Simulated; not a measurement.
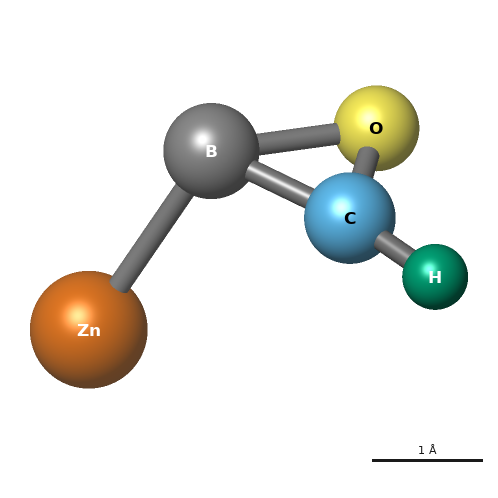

Figure made from data computed with an electronic-structure code.

Identify the structure.

The molecule is CHBOZn. This geometry has C1 symmetry. Coordination, clear cases only: 1 B trigonal pyramidal; 1 C T-shaped.

The PBE0-D4/def2-TZVP run behind this (5 atoms in its input) took 54 s of wall time on 2 threads of Arm Neoverse V1. The host was shared with other jobs. The program was a development build.
